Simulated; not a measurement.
# Layer-resolved density of states of Ta₂CS₂ MXene monolayer

The density of states of Ta₂CS₂ MXene monolayer, projected onto the atoms of each layer (PBE-D3(BJ), 54 × 54 k-points in the plane). Symbols along the top name the layers, the dashed line is the Fermi level. The brightest or darkest 1 % of values share one colour.

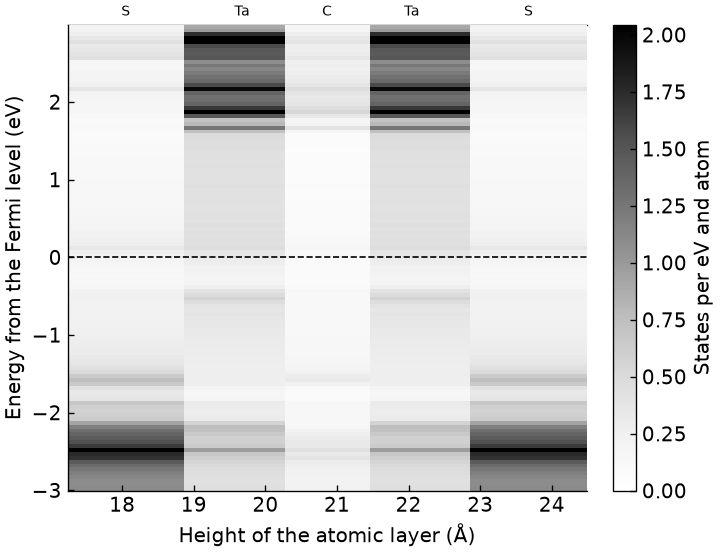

Within 1 eV of the Fermi level the Ta layers at 19.7 and 22.0 Å have the most states, 0.38 per eV and atom, and the C layer at 20.9 Å the fewest, 0.10. Spin–orbit coupling is left out. The sheet is a model: the run doesn't tell whether it can be made.

Unless a measurement is named, the values are calculated.

Measured cost: 1.8 min on 4 threads of Arm Neoverse V1, shared host (SCF, bands and DOS, PBE-D3(BJ), Ta2CS2, 5 atoms, k-mesh 54×54×1, cutoff 420 eV).
